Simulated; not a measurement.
# Pb on the K site in KBr: how the atoms around it move

Pb on the K site in KBr, a crystal with space group Fm3̄m: charge state +1, in a supercell of 64 atoms. The atoms were relaxed with LDA.

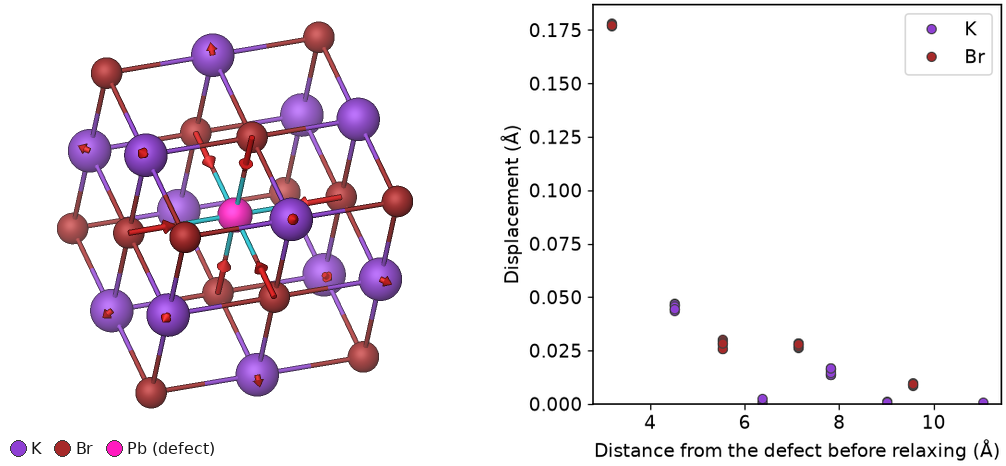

Left: the surroundings of the defect before relaxing, with arrows 8 times as long as the displacements. Right: how far each other atom moves.

The nearest neighbours of the Pb atom are six Br. Their distance from it shrinks from 3.19 to 3.01 Å on average. The largest displacement of another atom is 0.18 Å; beyond 6.4 Å, half the shortest distance between a defect and its periodic image, no atom moves by more than 0.03 Å.

Run time: 46 s on 4 threads of Arm Neoverse V2, shared host (relaxation of atoms, LDA, K31PbBr32, 64 atoms, charge +1, k-mesh 1×1×1, cutoff 420 eV).
